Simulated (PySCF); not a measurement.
## Two runs on CHNPr

System: CHNPr, charge +3.
Method of run A: RKS PBE0, Pr lcecp-1-SVP with ECP48, N def2-SVP, C def2-SVP, H def2-SVP; non-relativistic Hamiltonian with a scalar-relativistic core potential; density fitting (PySCF 2.14.0).

Text and figures count atoms from 1; the logs count them from 0 in places.

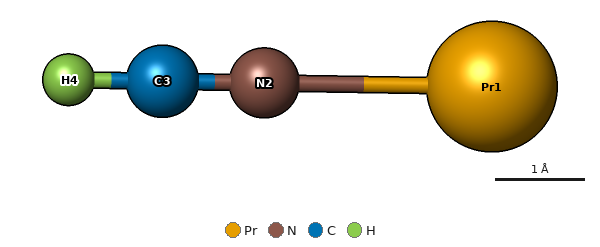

Fig. 1: The structure as given in the input (ball-and-stick view, seen at a tilt; atoms are numbered from 1 in the order of the input). Sticks mark near contacts.

### Input file, run A
```python
mol = gto.M(atom='''
Pr     0.00000     0.00000     0.00000
N      0.00000     0.00000     2.59500
C      0.00000     0.00000     3.75500
H      0.00000     0.00000     4.82500''',
    basis={'Pr': 'lcecp-1-SVP', 'N': 'def2-SVP', 'C': 'def2-SVP', 'H': 'def2-SVP'},
    ecp={'Pr': 'lcecp-1-SVP'},
    charge=3, spin=0)
mf = dft.RKS(mol, xc='PBE0')
mf.grids.atom_grid = (50, 194)  # f atoms: at least (60, 302), unpruned
mf = mf.density_fit()  # Pr AutoAux, N def2-universal-JKFIT, C def2-universal-JKFIT, H def2-universal-JKFIT
mf.conv_tol = 1e-08; mf.max_cycle = 55
mf.kernel(dm0)
```

The script is an equivalent of the set-up of the self-consistent field. The run itself was carried out by a driver, which started from the orbitals of the step before it where there was one and computed the further properties.

Command:
```bash
OMP_NUM_THREADS=2 python <driver script>
```

Hardware: 2 threads of Arm Neoverse V1, 24 GiB of memory available, shared host.

### Output (run A)
```
init E= -116.301635895962
  HOMO = -1.4728773056721  LUMO = -1.22733275723396  gap/eV = 6.68161
cycle= 1 E= -123.623563614014  delta_E= -7.32  |g|=  2.2  |ddm|= 2.84
cycle= 2 E= -114.560821517726  delta_E= 9.06  |g|= 2.89  |ddm|= 4.95
  HOMO = -1.2031270751797  LUMO = -1.01244926331505  gap/eV = 5.18861
cycle= 3 E= -124.353018207505  delta_E= -9.79  |g|= 1.18  |ddm|= 4.73
  HOMO = -1.16512748491876  LUMO = -0.697155944202567  gap/eV = 12.73415
cycle= 4 E= -124.466858790731  delta_E= -0.114  |g|= 1.24  |ddm|= 1.35
  HOMO = -1.01516747328361  LUMO = -0.706561001181925  gap/eV = 8.39761
cycle= 5 E= -124.793316813421  delta_E= -0.326  |g|= 0.311  |ddm|= 0.775
  HOMO = -0.897890313471327  LUMO = -0.745641350469399  gap/eV = 4.14291
cycle= 6 E= -124.82179028469  delta_E= -0.0285  |g|= 0.129  |ddm|= 0.555
  HOMO = -0.928021377999165  LUMO = -0.72802912578539  gap/eV = 5.44207
cycle= 7 E= -124.827247827585  delta_E= -0.00546  |g|= 0.00965  |ddm|= 0.156
  HOMO = -0.92976057092068  LUMO = -0.729158461236424  gap/eV = 5.45866
cycle= 8 E= -124.827276767703  delta_E= -2.89e-05  |g|= 0.00109  |ddm|= 0.0137
  HOMO = -0.929971212163505  LUMO = -0.728755891836057  gap/eV = 5.47535
cycle= 9 E= -124.827277333557  delta_E= -5.66e-07  |g|= 0.000225  |ddm|= 0.0021
  HOMO = -0.929956923133182  LUMO = -0.728760567904353  gap/eV = 5.47483
cycle= 10 E= -124.827277351158  delta_E= -1.76e-08  |g|= 2.97e-05  |ddm|= 0.000304
  HOMO = -0.929950638421011  LUMO = -0.728766789202789  gap/eV = 5.47449
cycle= 11 E= -124.827277351525  delta_E= -3.67e-10  |g|= 5.32e-06  |ddm|= 5.82e-05
  HOMO = -0.929947504127384  LUMO = -0.728768229439641  gap/eV = 5.47437
Extra cycle  E= -124.827277351522  delta_E= 3.18e-12  |g|= 7.13e-06  |ddm|= 1.37e-05
converged SCF energy = -124.827277351522
```

For run B the input was changed thus:
```diff
-Pr     0.00000     0.00000     0.00000
-N      0.00000     0.00000     2.59500
-C      0.00000     0.00000     3.75500
-H      0.00000     0.00000     4.82500''',
+Pr     0.00000     0.00000    -0.47032
+N     -0.00000     0.00000     1.85096
+C     -0.00000     0.00000     3.01587
+H     -0.00000    -0.00000     4.12946''',
```

Predict how the results change.

With the same method and basis, run B lies 7.8 kcal/mol lower. The HOMO goes from −25.31 to −26.52 eV. The LUMO goes from −19.83 to −19.43 eV. The SCF takes 10 iterations against 11.

### Output (run B)
```
init E= -116.292854156765
  HOMO = -1.50359989809138  LUMO = -1.23928933958953  gap/eV = 7.19226
cycle= 1 E= -123.5573375611  delta_E= -7.26  |g|= 2.29  |ddm|=  2.9
  HOMO = -0.728155580096975  LUMO = -0.724104562628433  gap/eV = 0.11023
cycle= 2 E= -115.305640949591  delta_E= 8.25  |g|= 3.27  |ddm|= 5.02
  HOMO = -1.22715207459653  LUMO = -0.940407997489311  gap/eV = 7.80270
cycle= 3 E= -124.394677970735  delta_E= -9.09  |g|= 1.18  |ddm|= 4.72
  HOMO = -1.10202435506802  LUMO = -0.677665033185704  gap/eV = 11.54741
cycle= 4 E= -124.578169801187  delta_E= -0.183  |g|= 1.07  |ddm|= 1.58
  HOMO = -1.02111029207074  LUMO = -0.709962100429916  gap/eV = 8.46677
cycle= 5 E= -124.825134286336  delta_E= -0.247  |g|= 0.216  |ddm|= 0.72
  HOMO = -0.969297126669107  LUMO = -0.717819757078858  gap/eV = 6.84305
cycle= 6 E= -124.8389153503  delta_E= -0.0138  |g|= 0.0582  |ddm|= 0.268
  HOMO = -0.974350432648457  LUMO = -0.712651390934161  gap/eV = 7.12119
cycle= 7 E= -124.839761238736  delta_E= -0.000846  |g|= 0.00868  |ddm|= 0.066
  HOMO = -0.974505645730564  LUMO = -0.714135637656711  gap/eV = 7.08503
cycle= 8 E= -124.83978380516  delta_E= -2.26e-05  |g|= 0.00126  |ddm|= 0.0119
  HOMO = -0.974510782035136  LUMO = -0.713894861474579  gap/eV = 7.09172
cycle= 9 E= -124.839784203273  delta_E= -3.98e-07  |g|= 7.05e-05  |ddm|= 0.00125
  HOMO = -0.974501401304267  LUMO = -0.713898348184278  gap/eV = 7.09137
cycle= 10 E= -124.839784204638  delta_E= -1.37e-09  |g|= 2.01e-05  |ddm|= 8.69e-05
  HOMO = -0.974511888826719  LUMO = -0.713893651213192  gap/eV = 7.09178
Extra cycle  E= -124.839784204639  delta_E= -1.11e-12  |g|= 2.11e-05  |ddm|= 5.11e-05
converged SCF energy = -124.839784204639
```

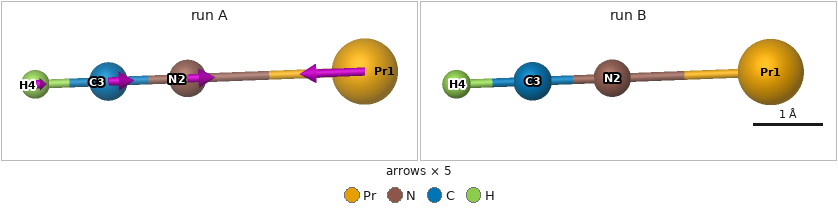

Fig. 2: The two input geometries at one scale (ball-and-stick view, seen at a tilt). The pink arrows on the first give the shifts of the atoms after the best rigid fit, magnified 5 times. Pr1 moves most after the best rigid fit: 0.19 Å. Largest moves by element: Pr 0.19 Å, N 0.08 Å, C 0.08 Å, H 0.03 Å. Among the contacts that change: Pr1–N2 2.595 → 2.321 Å, C3–H4 1.070 → 1.114 Å, N2–C3 1.160 → 1.165 Å.

### The two runs side by side

```tsv
quantity	run A	run B
outcome	converged	converged
total energy (hartree)	−124.827277	−124.839784
HOMO (eV)	−25.31	−26.52
LUMO (eV)	−19.83	−19.43
SCF iterations	11	10
basis functions	66	66
wall time (shared host)	2.2 s	0.6 s
```
